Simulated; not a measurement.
**HfSiMo: what a guessed cell relaxes into**

Where does this trial cell of HfSiMo go when cell and atoms are let free?

Method: DFT PBE, scalar-relativistic, plane waves, PAW.

## 1. The starting structure

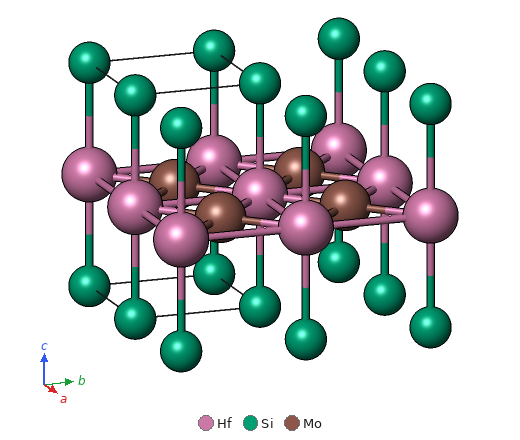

Start, viewed slightly off an axis; hafnium pink, silicon teal, molybdenum brown. 2×2×1 cells are drawn. Atoms on the faces are drawn again on the opposite ones.

As a file:

```
Hf Si Mo
1.0
     3.19747    0.00000    0.00000
     0.00000    3.19747    0.00000
     0.00000    0.00000    5.56635
Hf Si Mo
1 1 1
Direct
  0.00000 0.00000 0.50000
  0.00000 0.00000 0.00000
  0.50000 0.50000 0.50000
```

Recipe of the guess: random cell by space group and Wyckoff sites (P4/mmm, No. 123). The dimensions are guesses.

## 2. The guess as it stands, on a coarse mesh

File input.yaml:

```yaml
crystal:
  lattice:
    - [3.19746991, 0.0, 0.0]
    - [0.0, 3.19746991, 0.0]
    - [0.0, 0.0, 5.56635384]
  atoms:
    - { symbol: Hf, position: [0.0, 0.0, 0.5] }
    - { symbol: Si, position: [0.0, 0.0, 0.0] }
    - { symbol: Mo, position: [0.5, 0.5, 0.5] }
basis:
  ecutwfc: 420
kpoints:
  mp_grid: { grid: [6, 6, 4] }
hamiltonian:
  xc: pbe
scf:
  occupations: { method: gaussian, width: 0.1 }
  lower_state_search: "off"
output:
  forces: true
  stress: true
  eigenvalues: true
```

Started as:

```sh
$ dft run input.yaml --threads 1 --pin off --max-ram 2560MiB --backend cpu --events-out ev --progress --plain --runs-dir out
```

The program printed (excerpt; [...] marks lines left out):

```text
[...]
SCF converged after 9 iterations
Free energy (F): -21305.775864 eV
[...]
E sigma→0 (E₀):  -21305.771374 eV
Entropy (-TS):   -0.008979 eV (-2.993 meV/atom)
Fermi energy:    15.374576 eV
[...]
--- Forces (eV/Å), atoms counted from 1 ---
  atom   1  Hf    -0.00000000     0.00000000     0.00000000
  atom   2  Si    -0.00000000    -0.00000000     0.00000000
  atom   3  Mo     0.00000000     0.00000000     0.00000000
[...]
--- Stress (GPa, compression-positive) ---
       64.478174       0.000000       0.000000
        0.000000      64.478174       0.000000
        0.000000       0.000000      -9.403188
  P = ⅓ Tr σ = 39.8511 GPa (398.511 kbar)
--- Band table (eV; the first three rows and the last of 30) ---
  k-point 0: bands = ["-46.1288", "-44.3070", "-20.0518", "-20.0518", "-18.9858", "-14.1128", "-13.6740", "-13.6740", "4.4693", "4.4693", "4.5341", "4.5373", "4.6079", "4.6211", "4.6211", "6.0796", "8.2982", "10.7134", "10.9236", "12.8626", "13.9588", "13.9588", "15.4816", "19.1011", [...]
[...]
```

It took 3.6 s on 1 thread of Intel Xeon at 2.70GHz, shared host; peak memory 0.39 GiB.

From the probe: pressure 39.9 GPa, largest force 0.00 eV/Å, gap on this mesh none (metal). A guess like this is first relaxed loosely on the coarse mesh.

## 3. Rough relaxation on the coarse mesh

input.yaml, as its differences from that of step 2:

```diff
@@ -22 +22,6 @@
   eigenvalues: true
+relax:
+  adjacent_minimum: "off"
+  f_tol: 0.04
+  max_steps: 70
+  cell: { stress_tol: 0.4 }
```

Started as:

```sh
$ dft run input.yaml --threads 1 --pin off --max-ram 2560MiB --backend cpu --events-out ev --progress --plain --runs-dir out
```

The program printed:

```text
Warning: RAYON_NUM_THREADS=1 ignored (pool sized by the plan → 1); use --threads N
Engine: dft, x86_64-unknown-linux-gnu
Pseudopotentials: kind: paw
Pseudopotential: Hf, paw, valence charge 26, recommended cutoff 420 eV (normal), Hf.paw
Pseudopotential: Si, paw, valence charge 4, recommended cutoff 420 eV (normal), Si.paw
Pseudopotential: Mo, paw, valence charge 14, recommended cutoff 420 eV (normal), Mo.paw
Functional definition: PBE
  parameter kappa = 0.804
  parameter beta = 0.06672455060314922
  exchange = pbe_x(kappa = kappa, mu = beta*pi^2/3)
  correlation = pbe_c(beta = beta)
Crystal: 3 atoms, lattice volume = 56.909 Å³
Basis set: ecut = 420 eV, 1107 PW (Γ), exchange–correlation on 48×48×80 points (8 copies of the dense FFT grid, shifted against one another)
Bands: 27, of which v1, the nominal top of the filled ones, is band 22 counted from 1 (21 counted from 0)
Symmetry: 16 space group operations
Space group: P4/mmm (ITA 123), of the structure as read, at distance tolerance 3.8e-5 Å
k-points: 30 of 144
Non-local potential: Hf, projectors of the file, l = 0: 3, l = 1: 2, l = 2: 2, l = 3: 3
Non-local potential: Si, projectors of the file, l = 0: 2, l = 1: 2, l = 2: 2
Non-local potential: Mo, projectors of the file, l = 0: 3, l = 1: 2, l = 2: 2, l = 3: 1
PAW form: soft (Blöchl's): semilocal exchange-correlation on the pseudo side does not see the compensation charge
PAW one-centre angular grid: Hf, 590 points (default); XC on 64 Gauss nodes
PAW one-centre angular grid: Si, 110 points (default); XC on 64 Gauss nodes
PAW one-centre angular grid: Mo, 590 points (default); XC on 64 Gauss nodes
Initial density: superposition of atomic densities (neutral atoms: chi_scale 0, normalization atom), corrected by the library's trained network
Initial wavefunctions: pseudopotential atomic-orbital guess
Functional: x = pbe(κ = 0.804, μ = 0.2195149727645171), c = pbe(β = 0.06672455060314922)
SCF iter   1: F=—  HF=-21305.799193 eV  |F-HF|=—  |Δ(HF+E_count)|=         —  Δρ=1.62e-2  dr2=1.65e-1  ethr=1.77e-3  ⟨swp⟩=5.4  Hψ=3169  notcnv=0
preconditioner: auto → Kerker (q_TF=auto, 2.614 Å⁻¹)  [metal: Δε(μ)=0.057 eV  Ē_g=9.446 eV  σ=0.100 eV  W_gap=0.30  n_scr=16 (ndim 8)  ℏωp=26.0 eV  f_vac=0.000  D(μ)=2.46/eV (n_scr^D=20)]
SCF iter   2: F=—  HF=-21305.781861 eV  |F-HF|=—  |Δ(HF+E_count)|=   1.73e-2  Δρ=9.07e-3  dr2=6.42e-2  ethr=3.75e-4  ⟨swp⟩=1.1  Hψ=1053  notcnv=0
SCF iter   3: F=—  HF=-21305.776647 eV  |F-HF|=—  |Δ(HF+E_count)|=   5.21e-3  Δρ=1.24e-3  dr2=2.65e-3  ethr=1.46e-4  ⟨swp⟩=2.2  Hψ=981  notcnv=0
SCF iter   4: F=—  HF=-21305.776452 eV  |F-HF|=—  |Δ(HF+E_count)|=   1.95e-4  Δρ=9.40e-4  dr2=9.26e-4  ethr=6.02e-6  ⟨swp⟩=2.1  Hψ=1422  notcnv=0
SCF iter   5: F=—  HF=-21305.775867 eV  |F-HF|=—  |Δ(HF+E_count)|=   5.84e-4  Δρ=3.03e-4  dr2=6.96e-5  ethr=2.10e-6  ⟨swp⟩=2.0  Hψ=1397  notcnv=0
SCF iter   6: F=—  HF=-21305.775864 eV  |F-HF|=—  |Δ(HF+E_count)|=   3.69e-6  Δρ=7.69e-5  dr2=4.17e-6  ethr=1.58e-7  ⟨swp⟩=2.0  Hψ=1443  notcnv=0  defer=2
SCF iter   7: F=—  HF=-21305.775863 eV  |F-HF|=—  |Δ(HF+E_count)|=   2.48e-7  Δρ=2.62e-5  dr2=6.69e-7  ethr=9.47e-9  ⟨swp⟩=1.8  Hψ=840  notcnv=0  defer=2
SCF iter   8: F=—  HF=-21305.775864 eV  |F-HF|=—  |Δ(HF+E_count)|=   8.31e-8  Δρ=1.01e-5  dr2=8.75e-8  ethr=2.27e-10  ⟨swp⟩=5.4  Hψ=3620  notcnv=0
SCF iter   9: F=-21305.775864 eV  HF=-21305.775864 eV  |F-HF|=2.49e-9  |Δ(HF+E_count)|=   1.76e-8  Δρ=1.97e-6  dr2=1.90e-9  ethr=1.99e-10  ⟨swp⟩=4.1  Hψ=2674  notcnv=0
SCF 1 converged in 9 iterations: F = -21305.775864 eV  dr2 = 1.90e-9
relax step   1: F+E_penalty+E_count = -21305.77586352 eV  Δ(F+E_penalty+E_count) = +0.000e0 eV  max|allowed force component| = 1.511e-29 eV/Å  Δτ_max = 0.0000 Å  P = +39.851 GPa  Ω = 56.909 Å³  (9 SCF iters, dr2 threshold 1.00e-7 eV, accepted)
Crystal: 3 atoms, lattice volume = 61.984 Å³
Basis set: ecut = 420 eV, 1227 PW (Γ), exchange–correlation on 48×48×80 points (8 copies of the dense FFT grid, shifted against one another)
Initial density: handed on by an earlier stage of this run
Initial wavefunctions: those handed on with the density
iter 1 solved again at ethr=2.02e-3 eV; its pass at ethr=3.10e-3 eV (dr2=8.87e-1 eV) is discarded
SCF iter   1: F=—  HF=-21307.614328 eV  |F-HF|=—  |Δ(HF+E_count)|=         —  Δρ=1.70e-2  dr2=8.84e-1  ethr=2.02e-3  ⟨swp⟩=1.0  Hψ=5061  notcnv=0
preconditioner: auto → none  [insulator: Δε(μ)=0.108 eV  Ē_g=8.948 eV  σ=0.100 eV  W_gap=0.54  n_scr=16 (ndim 8)  ℏωp=25.0 eV  f_vac=0.000  D(μ)=2.64/eV (n_scr^D=20)  ε∞_Penn≈8.8]
SCF iter   2: F=—  HF=-21307.486320 eV  |F-HF|=—  |Δ(HF+E_count)|=   1.28e-1  Δρ=7.23e-3  dr2=6.89e-2  ethr=2.01e-3  ⟨swp⟩=2.1  Hψ=1061  notcnv=0
SCF iter   3: F=—  HF=-21307.477523 eV  |F-HF|=—  |Δ(HF+E_count)|=   8.80e-3  Δρ=1.86e-3  dr2=4.72e-3  ethr=1.57e-4  ⟨swp⟩=2.2  Hψ=1395  notcnv=0  defer=1
SCF iter   4: F=—  HF=-21307.477099 eV  |F-HF|=—  |Δ(HF+E_count)|=   4.23e-4  Δρ=7.66e-4  dr2=3.24e-4  ethr=1.07e-5  ⟨swp⟩=2.0  Hψ=1321  notcnv=0  defer=1
SCF iter   5: F=—  HF=-21307.477084 eV  |F-HF|=—  |Δ(HF+E_count)|=   1.51e-5  Δρ=3.58e-4  dr2=4.84e-5  ethr=7.36e-7  ⟨swp⟩=2.0  Hψ=1448  notcnv=0  defer=1
SCF iter   6: F=—  HF=-21307.477175 eV  |F-HF|=—  |Δ(HF+E_count)|=   9.08e-5  Δρ=4.18e-5  dr2=8.57e-7  ethr=1.10e-7  ⟨swp⟩=2.0  Hψ=1048  notcnv=0  defer=1
SCF iter   7: F=-21307.477175 eV  HF=-21307.477175 eV  |F-HF|=5.11e-8  |Δ(HF+E_count)|=   3.82e-7  Δρ=1.17e-5  dr2=4.07e-8  ethr=6.82e-10  ⟨swp⟩=8.1  Hψ=4389  notcnv=0
SCF 2 converged in 7 iterations: F = -21307.477175 eV  dr2 = 4.07e-8
relax step   2: F+E_penalty+E_count = -21307.47717542 eV  Δ(F+E_penalty+E_count) = -1.701e0 eV  max|allowed force component| = 4.207e-30 eV/Å  Δτ_max = 0.0000 Å  P = +19.070 GPa  Ω = 61.984 Å³  energy of the carried Pulay correction = -3.835e-3 eV  (7 SCF iters, dr2 threshold 3.00e-7 eV, accepted)
Crystal: 3 atoms, lattice volume = 64.534 Å³
Basis set: ecut = 420 eV, 1261 PW (Γ), exchange–correlation on 48×48×80 points (8 copies of the dense FFT grid, shifted against one another)
iter 1 solved again at ethr=1.02e-3 eV; its pass at ethr=3.10e-3 eV (dr2=4.49e-1 eV) is discarded
SCF iter   1: F=—  HF=-21308.576035 eV  |F-HF|=—  |Δ(HF+E_count)|=         —  Δρ=1.84e-2  dr2=4.45e-1  ethr=1.02e-3  ⟨swp⟩=1.5  Hψ=5267  notcnv=0
preconditioner: auto → Kerker (q_TF=auto, 2.560 Å⁻¹)  [metal: Δε(μ)=0.010 eV  Ē_g=8.877 eV  σ=0.100 eV  W_gap=0.06  n_scr=20 (ndim 8)  ℏωp=24.5 eV  f_vac=0.001  D(μ)=5.83/eV (n_scr^D=74)]
SCF iter   2: F=—  HF=-21308.539961 eV  |F-HF|=—  |Δ(HF+E_count)|=   3.61e-2  Δρ=1.07e-2  dr2=1.59e-1  ethr=1.01e-3  ⟨swp⟩=1.0  Hψ=811  notcnv=0
SCF iter   3: F=—  HF=-21308.518244 eV  |F-HF|=—  |Δ(HF+E_count)|=   2.17e-2  Δρ=1.32e-3  dr2=3.99e-3  ethr=3.62e-4  ⟨swp⟩=1.9  Hψ=1081  notcnv=0
SCF iter   4: F=—  HF=-21308.518347 eV  |F-HF|=—  |Δ(HF+E_count)|=   1.03e-4  Δρ=5.55e-4  dr2=1.44e-4  ethr=9.07e-6  ⟨swp⟩=2.1  Hψ=1644  notcnv=0
SCF iter   5: F=—  HF=-21308.518042 eV  |F-HF|=—  |Δ(HF+E_count)|=   3.05e-4  Δρ=3.24e-4  dr2=6.64e-5  ethr=3.27e-7  ⟨swp⟩=3.0  Hψ=1691  notcnv=0
SCF iter   6: F=—  HF=-21308.518092 eV  |F-HF|=—  |Δ(HF+E_count)|=   5.04e-5  Δρ=8.11e-5  dr2=1.15e-5  ethr=1.51e-7  ⟨swp⟩=2.0  Hψ=1402  notcnv=0
SCF iter   7: F=—  HF=-21308.518091 eV  |F-HF|=—  |Δ(HF+E_count)|=   1.06e-6  Δρ=2.22e-5  dr2=6.84e-7  ethr=2.60e-8  ⟨swp⟩=2.3  Hψ=1271  notcnv=0
SCF iter   8: F=-21308.518091 eV  HF=-21308.518091 eV  |F-HF|=1.14e-8  |Δ(HF+E_count)|=   1.54e-7  Δρ=8.74e-6  dr2=1.05e-7  ethr=6.82e-10  ⟨swp⟩=7.7  Hψ=4291  notcnv=0
SCF 3 converged in 8 iterations: F = -21308.518091 eV  dr2 = 1.05e-7
relax step   3: F+E_penalty+E_count = -21308.51809099 eV  Δ(F+E_penalty+E_count) = -1.041e0 eV  max|allowed force component| = 5.311e-28 eV/Å  Δτ_max = 0.0000 Å  P = +11.138 GPa  Ω = 64.534 Å³  energy of the carried Pulay correction = -6.306e-3 eV  (8 SCF iters, dr2 threshold 3.00e-7 eV, accepted)
[... 13 lines left out ...]
relax step   4: F+E_penalty+E_count = -21308.91779893 eV  Δ(F+E_penalty+E_count) = -3.997e-1 eV  max|allowed force component| = 9.006e-30 eV/Å  Δτ_max = 0.0000 Å  P = +3.473 GPa  Ω = 68.632 Å³  energy of the carried Pulay correction = -9.377e-3 eV  (8 SCF iters, dr2 threshold 3.00e-7 eV, accepted)
[... 13 lines left out ...]
relax step   5: F+E_penalty+E_count = -21308.93760121 eV  Δ(F+E_penalty+E_count) = -1.980e-2 eV  max|allowed force component| = 8.710e-30 eV/Å  Δτ_max = 0.0000 Å  P = -0.905 GPa  Ω = 71.971 Å³  energy of the carried Pulay correction = -1.119e-2 eV  (8 SCF iters, dr2 threshold 3.00e-7 eV, accepted)
[... 12 lines left out ...]
relax step   6: F+E_penalty+E_count = -21308.94413679 eV  Δ(F+E_penalty+E_count) = -6.536e-3 eV  max|allowed force component| = 2.301e-31 eV/Å  Δτ_max = 0.0000 Å  P = -0.038 GPa  Ω = 71.185 Å³  energy of the carried Pulay correction = -1.086e-2 eV  (7 SCF iters, dr2 threshold 3.00e-7 eV, accepted)
[... 13 lines left out ...]
relax step   7: F+E_penalty+E_count = -21308.97355867 eV  Δ(F+E_penalty+E_count) = -2.942e-2 eV  max|allowed force component| = 4.150e-31 eV/Å  Δτ_max = 0.0000 Å  P = +0.531 GPa  Ω = 71.185 Å³  stress off target by 8.00e-1 GPa  SCF on the basis re-selected at this cell (its energy is not comparable with the rows above)  (8 SCF iters)
[... 12 lines left out ...]
relax step   8: F+E_penalty+E_count = -21308.97461426 eV  Δ(F+E_penalty+E_count) = -1.056e-3 eV  max|allowed force component| = 4.896e-28 eV/Å  Δτ_max = 0.0000 Å  P = +0.054 GPa  Ω = 71.592 Å³  energy of the carried Pulay correction = -8.180e-5 eV  (6 SCF iters, dr2 threshold 3.00e-7 eV, accepted)
iter 1 solved again at ethr=1.11e-7 eV; its pass at ethr=3.10e-3 eV (dr2=4.89e-5 eV) is discarded
SCF iter   1: F=—  HF=-21308.974684 eV  |F-HF|=—  |Δ(HF+E_count)|=         —  Δρ=3.40e-5  dr2=1.92e-7  ethr=1.11e-7  ⟨swp⟩=3.0  Hψ=5250  notcnv=0
preconditioner: auto → Kerker (q_TF=auto, 2.516 Å⁻¹)  [metal: Δε(μ)=0.010 eV  Ē_g=8.554 eV  σ=0.100 eV  W_gap=0.06  n_scr=20 (ndim 8)  ℏωp=23.2 eV  f_vac=0.006  D(μ)=2.61/eV (n_scr^D=20)]
SCF iter   2: F=—  HF=-21308.974699 eV  |F-HF|=—  |Δ(HF+E_count)|=   1.54e-5  Δρ=1.79e-5  dr2=1.00e-7  ethr=4.36e-10  ⟨swp⟩=2.1  Hψ=1166  notcnv=0
SCF iter   3: F=—  HF=-21308.974701 eV  |F-HF|=—  |Δ(HF+E_count)|=   1.59e-6  Δρ=4.14e-6  dr2=2.06e-8  ethr=2.28e-10  ⟨swp⟩=2.3  Hψ=1365  notcnv=0
SCF iter   4: F=—  HF=-21308.974701 eV  |F-HF|=—  |Δ(HF+E_count)|=   2.73e-9  Δρ=3.29e-6  dr2=6.21e-9  ethr=4.69e-11  ⟨swp⟩=2.0  Hψ=1407  notcnv=0
iter 5 did not close the SCF: its close was put off for the readings that it lacked (scf_convergence_deferred on its scf_iter line)
SCF iter   5: F=-21308.974701 eV  HF=-21308.974701 eV  |F-HF|=2.01e-9  |Δ(HF+E_count)|=   3.73e-8  Δρ=9.44e-7  dr2=5.16e-10  ethr=1.41e-11  ⟨swp⟩=2.0  Hψ=1202  notcnv=0
SCF iter   6: F=-21308.974701 eV  HF=-21308.974701 eV  |F-HF|=2.76e-10  |Δ(HF+E_count)|=   2.25e-9  Δρ=2.92e-7  dr2=4.33e-11  ethr=1.17e-12  ⟨swp⟩=2.1  Hψ=2662  notcnv=0
SCF 9 converged in 6 iterations: F = -21308.974701 eV  dr2 = 4.33e-11
relax step   9: F+E_penalty+E_count = -21308.97470109 eV  Δ(F+E_penalty+E_count) = -8.684e-5 eV  max|allowed force component| = 5.373e-28 eV/Å  Δτ_max = 0.0000 Å  P = +0.053 GPa  Ω = 71.592 Å³  stress off target by 7.82e-2 GPa  SCF on the basis re-selected at this cell (its energy is not comparable with the rows above)  (6 SCF iters)
basis re-selected at this cell: Δ(F+E_penalty+E_count) = -8.684e-5 eV, ΔP = -0.002 GPa vs the last step (what re-selecting the basis moved, of the pressure what is left beyond the Pulay correction that the steps carried, after the strain that the cell walked since its last selection, with what the two solves' SCF thresholds leave and, on support functions, any second-order correction that the steps lacked; it is no measure of the basis error at this ecutwfc). This SCF's stress stands 7.82e-2 GPa from its target on what of the cell is left free (relax.cell.stress_tol is 4.00e-1 GPa) and its largest allowed force component is 5.37e-28 eV/Å (relax.f_tol is 4.00e-2 eV/Å): within both
SCF converged after 6 iterations
Free energy (F): -21308.974701 eV
Harris-Foulkes:  -21308.974701 eV  (|F-HF|=2.76e-10)
Internal energy: -21308.961635 eV  (E = F + TS)
E sigma→0 (E₀):  -21308.968168 eV
Entropy (-TS):   -0.013066 eV (-4.355 meV/atom)
Fermi energy:    11.485830 eV
--- Per-component energies (eV) ---
  E_band       = -311.332406
  E_kinetic    = 906.412626
  E_local      = -9332.057248  (includes V_loc(G=0)·N_el)
  E_nonlocal   = -1070.322900
  E_hartree    = 4226.438456
  E_xc         = -536.320131
  E_vxc        = -538.476202  (∫ρ·V_xc dr)
  E_paw        = -10644.226406  (= ΣΔE_a)
  E_vpaw       = 1270.234708  (= ΣTr[D̂ρ^β])
  E_aug_tail   = 0.000046  (compensation charges beyond the density's cutoff)
  E_ewald      = -4858.886076
  E_smearing   = -0.013066  (= −TS)
  E_closure    = -0.000000  (closes the sum)
  Σ components = -21308.974701   (vs F -21308.974701, Δ=0.00e0)
--- Forces (eV/Å), atoms counted from 1 ---
  atom   1  Hf    -0.00000000    -0.00000000     0.00000000
  atom   2  Si     0.00000000     0.00000000     0.00000000
  atom   3  Mo    -0.00000000    -0.00000000     0.00000000
  max |Σ_I F_I| component: 1.38e-27 eV/Å
--- Stress (GPa, compression-positive) ---
        0.078199      -0.000000      -0.000000
       -0.000000       0.078199       0.000000
       -0.000000       0.000000       0.001122
  P = ⅓ Tr σ = 0.0525 GPa (0.525 kbar)
--- Band table (eV; the first three rows and the last of 30) ---
  k-point 0: bands = ["-49.5139", "-48.9259", "-23.2289", "-23.1528", "-23.1528", "-18.2410", "-18.1141", "-18.1141", "0.5482", "0.5482", "0.5660", "0.5701", "0.5833", "0.5905", "0.5905", "3.0995", "7.6848", "7.7965", "8.9922", "10.2626", "10.8215", "10.8215", "12.1295", "13.4933", "13.4933", "15.0801", "15.7052"]
  k-point 1: bands = ["-49.5139", "-48.9259", "-23.2291", "-23.1528", "-23.1528", "-18.2441", "-18.1140", "-18.1140", "0.5482", "0.5482", "0.5659", "0.5700", "0.5795", "0.5909", "0.5909", "3.5116", "7.1427", "7.8139", "8.9952", "9.4574", "10.5491", "10.5491", "12.5051", "13.8713", "13.8713", "16.2206", "16.2206"]
  k-point 2: bands = ["-49.5138", "-48.9259", "-23.2293", "-23.1527", "-23.1527", "-18.2472", "-18.1140", "-18.1140", "0.5482", "0.5482", "0.5658", "0.5700", "0.5761", "0.5912", "0.5912", "4.1574", "6.2250", "7.8316", "8.9982", "9.1044", "10.3354", "10.3354", "12.9683", "14.1091", "14.1091", "15.9118", "17.2769"]
  k-point 29: bands = ["-49.4519", "-48.9820", "-23.2422", "-23.2422", "-23.2162", "-18.2402", "-18.1165", "-18.1165", "0.5386", "0.5386", "0.5675", "0.5763", "0.5813", "0.5868", "0.5868", "6.0770", "8.2309", "8.2309", "8.5556", "10.0253", "10.0926", "12.3144", "12.6513", "12.9660", "12.9660", "13.5784", "13.5784"]
--- Relaxed structure (7 steps of the walk, 7 accepted, 2 SCFs on fresh bases) ---
  F+E_penalty+E_count = -21308.97470109 eV   max|allowed force component| = 5.373e-28 eV/Å   (the final SCF, on the basis selected at the relaxed cell)
  cell:  # Å, volume = 71.5918 Å³
    - [3.725493164709527, 2.1613219936881277e-33, 0.0]
    - [2.1613219936881277e-33, 3.725493164709527, 0.0]
    - [0.0, 0.0, 5.15817351799449]
  atoms:
    - { symbol: Hf, position: [-1.9430611234574723e-35, -3.9214149817507015e-36, 0.5000000000000001] }
    - { symbol: Si, position: [-6.842869143154974e-36, -9.803537454376752e-39, 0.0] }
    - { symbol: Mo, position: [0.5, 0.5, 0.5000000000000001] }
```

Run time: 45 s. Hardware: 1 thread of Intel Xeon at 2.70GHz, shared host; peak memory 0.42 GiB.

Step by step:

```
step  E - E(step 1) (eV/cell)  largest force component (eV/Å)  pressure (GPa)  volume (Å³)
   1                   0.0000                          0.0000           39.85        56.91
   2                  -1.7013                          0.0000           19.07        61.98
   3                  -2.7422                          0.0000           11.14        64.53
   4                  -3.1419                          0.0000            3.47        68.63
   5                  -3.1617                          0.0000           -0.90        71.97
   6                  -3.1683                          0.0000           -0.04        71.19
   7                  -3.1977                          0.0000            0.53        71.19
   8                  -3.1987                          0.0000            0.05        71.59
   9                  -3.1988                          0.0000            0.05        71.59
```

Step 1 is the start. Steps 7, 9 each repeat the geometry before them on a plane-wave basis chosen anew, so the energy can jump there without any move.

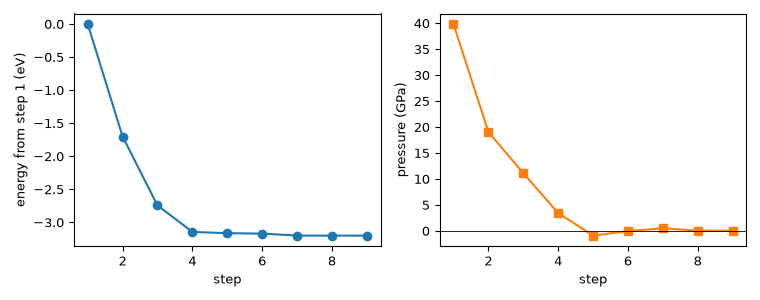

Energy and pressure along the relaxation.

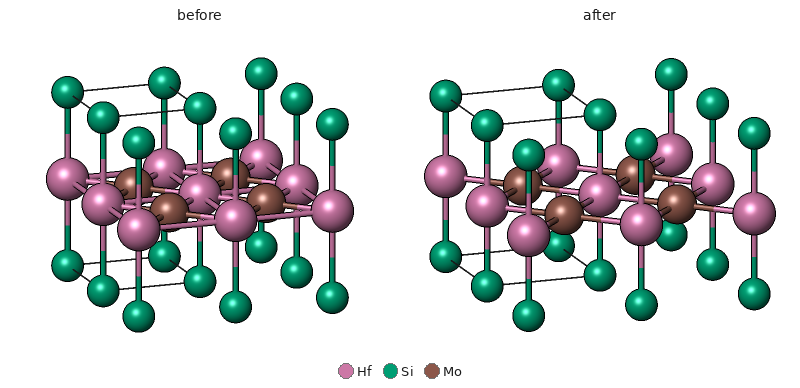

The structure before (left) and after (right) the relaxation, drawn at the same scale.

|  | before | after | change |
| --- | --- | --- | --- |
| a (Å) | 3.197 | 3.725 | +16.5 % |
| b (Å) | 3.197 | 3.725 | +16.5 % |
| c (Å) | 5.566 | 5.158 | -7.3 % |
| volume (Å³/atom) | 18.97 | 23.86 | +25.8 % |
| shortest distance (Å) | 2.261 | 2.579 | +14.1 % |
| space group (0.01 Å) | P4/mmm | P4/mmm | same |

Forces and stress were held to the start's 16 operations: a distortion of lower symmetry was not tested.

(Continued in part 2 of 2.)
